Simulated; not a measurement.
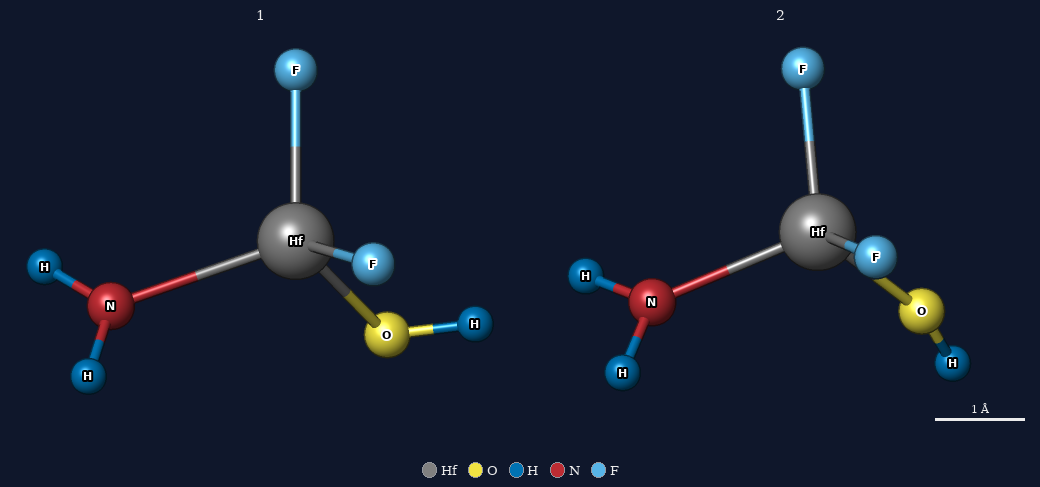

Two geometries of HfNH3OF2, drawn at one scale. One is the start of a relaxation, the other its converged end. A ball-and-stick model, seen from a free direction.

All numbers below come from RKS PBE0-D4/def2-SVP. Settings: no spin polarisation; force threshold 0.02 eV/Å; at most 40 steps.

Which of the two is the end point?

Structure 2 is the relaxed one. The run prepares the start of a later molecular dynamics calculation, from a guessed geometry. After 23 accepted moves (26 points after the start) the energy has fallen by 93.5 kJ/mol. Largest force component: 2.2 eV/Å at the start, 0.012 eV/Å at the end. The line search rejected the trial steps at points 14, 16, 19 of the run, counted from 0. The forces were under the threshold at step 21 (counted from 0), but the run went on from there. The atom that moves furthest after the best rigid fit is an H atom (0.80 Å). By element the largest moves are H 0.80 Å, O 0.46 Å, F 0.27 Å, N 0.25 Å, Hf 0.17 Å. Among the contacts that change: Hf–N 2.210 → 2.027 Å, Hf–O 2.070 → 1.922 Å, F–Hf 1.979 → 1.921 Å, H–O 1.010 → 0.955 Å. Among the angles between lasting bonds that change: Hf–O–H 109.5° → 163.1°, H–N–H 120.0° → 108.1°, Hf–N–H 120.0° → 126.1°.

The PBE0-D4/def2-SVP relaxation behind this (8 atoms in its input) took 86 s of wall time on 2 threads of Arm Neoverse V2, with a peak memory of 0.22 GiB. The command was `dft run input.yaml --threads 2 --pin off --max-ram 3072MiB --backend cpu --events-out ev --progress --plain --runs-dir out`. The host was shared, and the program was a development build.
